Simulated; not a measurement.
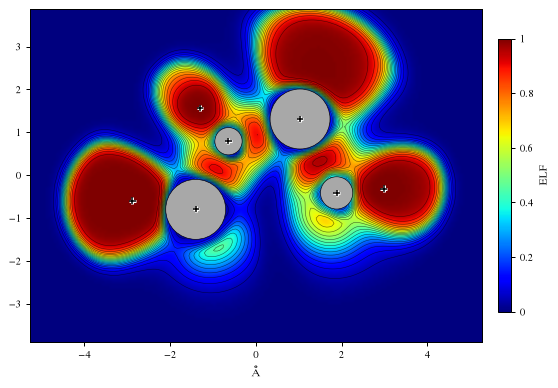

The electron localisation function on a plane through atoms (crosses mark nuclei in the plane; grey discs cover the cores).

Level of theory: isolated molecule in a Gaussian basis; Kohn-Sham density functional theory, functional PBE0.

Candidates:
A. CH₇NSi₂ (SMILES C/[Si-]=[NH+]\[SiH3])
B. C₃HP (SMILES C#CC#P)
C. B₂ClHSi (SMILES Cl[Si]1=BB1)

Q: Which candidate gave the map?

A: Candidate A: CH₇NSi₂ on the plane of atoms Si3, N2 and H9, which holds C, N, Si and H. Si–N (1.75 Å): the ELF peaks at about 0.90 between the atoms: a polar covalent bond. C–Si (1.92 Å): the ELF peaks at about 0.95 between the atoms: localised, covalent bonding.

Run times: 3 timed runs behind this needed 4.5 to 7.8 s of wall time each, on 1 to 2 threads of various AMD EPYC and Intel Xeon processors. Shared hosts; development build.
